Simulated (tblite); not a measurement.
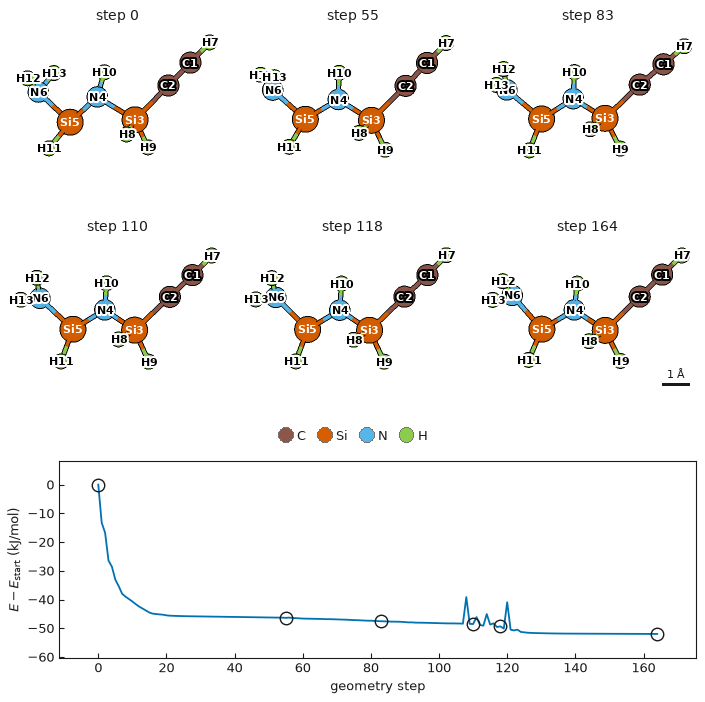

Frames of a relaxation of C$_{2}$H$_{7}$N$_{2}$Si$_{2}$ (multiplicity 2), marked on the history of the run. A ball-and-stick model, seen at a tilt.

All numbers below come from GFN2-xTB geometry optimisation, gas phase in tblite. 

### What happens along the run?

After 164 geometry steps the energy has fallen by 52.0 kJ/mol. H13 moves most after the best rigid fit: 1.32 Å. Largest moves by element: H 1.32 Å, N 0.42 Å, Si 0.29 Å, C 0.12 Å. Among the contacts that change: Si5–N6 1.804 → 1.726 Å, Si3–N4 1.788 → 1.727 Å, N6–H12 1.068 → 1.013 Å, N6–H13 1.057 → 1.006 Å. Bond angles that change, for instance: Si5–N6–H12 104.2° → 118.3°, Si3–N4–Si5 114.9° → 128.5°, N6–Si5–H11 105.0° → 117.3°. From step 0 to 55: H13 moves most (0.62 Å), energy −46.4 kJ/mol. From step 55 to 83: H13 moves most (0.57 Å), energy −1.20 kJ/mol. From step 83 to 110: H13 moves most (0.32 Å), energy −0.96 kJ/mol. From step 110 to 118: N6 moves most (0.06 Å), energy −0.81 kJ/mol. From step 118 to 164: H12 moves most (0.19 Å), energy −2.64 kJ/mol.

```
step  E − E(0), kJ/mol
   0              0.00
   1            -13.27
   2            -16.77
   3            -26.45
   4            -28.58
   5            -33.09
   6            -35.37
   7            -38.02
   8            -39.04
   9            -39.84
  10            -40.70
  18            -45.18
  26            -45.82
  34            -45.95
  42            -46.08
  51            -46.25
  59            -46.58
  67            -46.84
  75            -47.18
  83            -47.59
  91            -47.97
  99            -48.24
 107            -48.43
 115            -48.74
 123            -50.51
 132            -51.80
 140            -51.90
 148            -51.93
 156            -51.97
 164            -51.99
```

The GFN2-xTB geometry optimisation behind this (13 atoms in its input) took 0.66 s on one thread of AMD EPYC 9R45, with a peak memory of 0.18 GiB. The host was shared with other jobs.
